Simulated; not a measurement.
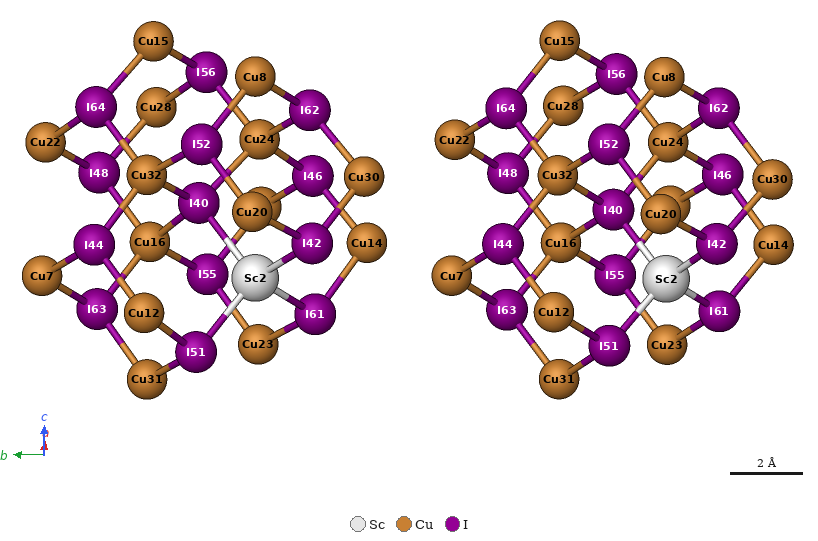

Two geometries of a defect cell of composition Sc₂Cu₃₀I₃₂, drawn at one scale. One is the start of a relaxation, the other its converged end. Style: ball-and-stick. Shown: the atoms within 5.0 Å of the atom that moves most (axes of the cell of the calculation (origin shifted)), from a free direction.

The calculation used an electronic-structure code, DFT, PBEsol, PAW, plane waves. Set-up: plane-wave cutoff 420 eV; k-point mesh 1 × 1 × 1; mesh shifted by (0.25, 0.25, 0.25); collinear spin; atoms relaxed in a fixed cell; force threshold 0.03 eV/Å; at most 80 steps.

> Which of the two is the end point?

The left one is the relaxed one. The energy falls by 1.683 eV per cell of the calculation in 3 geometry steps. Largest force component: 1.5 eV/Å at the start, 0.02 eV/Å at the end. The largest move is that of an I atom, 0.26 Å along [1 1 1]. Largest moves by element: I 0.26 Å, Cu 0.12 Å, Sc 0.06 Å. The cell stays as it was. Among the contacts that change: I–Sc 2.524 → 2.797 Å, I–Sc 2.580 → 2.803 Å, I–Sc 2.598 → 2.798 Å, Cu–I 2.656 → 2.555 Å. Bond angles that change, for instance: I–Cu–I 111.3° → 103.7°, Sc–I–Cu 111.9° → 104.8°, I–Cu–I 109.7° → 103.7°.

Timing: the PBEsol relaxation behind this (64 atoms in its input) took 14 s (wall time) on one NVIDIA GB200 GPU, with 8 threads of Arm Neoverse V2. Command: `dft run in.yaml --threads 8 --pin off --max-ram 118750MiB --runs-dir r --events-out ev --progress --plain --backend cuda --devices 0, --max-vram 170GiB`. The host was shared, so the time is rough. The program was a development build.
